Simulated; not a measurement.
System: I, space group P4/mmm (No. 123), 1 atom in the cell.

```cif
data_structure
_symmetry_space_group_name_H-M 'P4/mmm'
_symmetry_Int_Tables_number 123
_cell_length_a 3.2397
_cell_length_b 3.2397
_cell_length_c 5.1258
_cell_angle_alpha 90.000
_cell_angle_beta 90.000
_cell_angle_gamma 90.000
_cell_volume 53.80
loop_
_atom_site_label
_atom_site_type_symbol
_atom_site_symmetry_multiplicity
_atom_site_Wyckoff_symbol
_atom_site_fract_x
_atom_site_fract_y
_atom_site_fract_z
_atom_site_occupancy
I1 I 1 a 0.00000 0.00000 0.00000 1
```

Method: DFT PBE, scalar-relativistic, plane waves, PAW, no spin polarisation, 18×18×12 k mesh, 420 eV cutoff, Gaussian smearing of 0.1 eV.

What does the calculation give for the electronic structure? The path is Γ–X–M–Γ–Z–R–A–Z|X–R|M–A.

A metal: 2 bands cross the Fermi level along this path. Bands cross the Fermi level on Γ–X, X–M, M–Γ, Z–R, R–A and A–Z, and not on Γ–Z, X–R and M–A. At M the nearest levels lie 0.30 eV below and 4.12 eV above the Fermi level.

The structure is an invented one, so it need not be a known or stable phase.

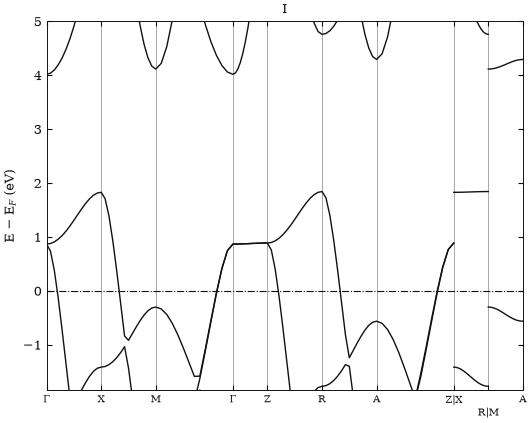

Band structure. Energies are counted from the Fermi level.

Run time: the PBE single point behind this took 35 s of wall time on one thread of Arm Neoverse V2, with a peak memory of 0.58 GiB. Launch command: `dft run input.yaml --threads 1 --pin off --max-ram 2560MiB --backend cpu --events-out ev --progress --plain --runs-dir out`. The host was shared, so the time is rough. The program was a development build.
